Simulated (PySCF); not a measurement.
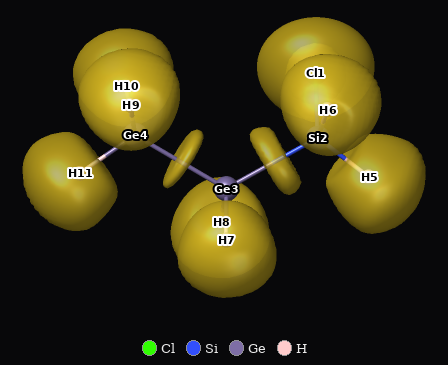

Figure. ClGe$_{2}$H$_{7}$Si (SMILES Cl[SiH2][GeH2][GeH3]). Isosurface of the ELF at 0.75 (yellow), seen at a tilt. Core shells and regions of very low density are left out.

Geometry: GFN2-xTB.

Method: CAM-B3LYP/def2-SVPD, SCF density, gas phase in PySCF 2.14.0.

```yaml
atoms:
  - { symbol: Cl, position_ang: [1.4270, 1.9353, -1.7993] }
  - { symbol: Si, position_ang: [1.9623, 0.6576, -0.3413] }
  - { symbol: Ge, position_ang: [0.1916, -0.8519, -0.0620] }
  - { symbol: Ge, position_ang: [-1.9853, -0.0444, 0.4866] }
  - { symbol: H, position_ang: [3.1960, -0.0074, -0.7536] }
  - { symbol: H, position_ang: [2.2245, 1.4335, 0.8707] }
  - { symbol: H, position_ang: [0.5586, -1.8906, 0.9767] }
  - { symbol: H, position_ang: [0.0350, -1.7288, -1.2844] }
  - { symbol: H, position_ang: [-2.0362, 0.7159, 1.7803] }
  - { symbol: H, position_ang: [-2.5457, 0.9026, -0.5314] }
  - { symbol: H, position_ang: [-3.0224, -1.1191, 0.6319] }
```

**Where are the electrons localised?**

The ELF exceeds this value in one region between bonded Ge–Ge atoms (shared pairs), one region between bonded Ge–Si atoms (shared pairs), seven regions around hydrogen nuclei and one region on Cl in which the atom's valence shell and bonds are merged.

Values along some short contacts:
Si–Cl (2.01 Å): the ELF peaks at about 0.90 between the atoms (a polar covalent bond). Si–Ge (2.34 Å): the ELF peaks at about 0.95 between the atoms; localised, covalent bonding.

The TDDFT CAM-B3LYP/def2-SVPD run behind this (11 atoms in its input) needed 38 s (wall time) on one thread of Arm Neoverse V2, with a peak memory of 0.79 GiB. The host was shared with other jobs.
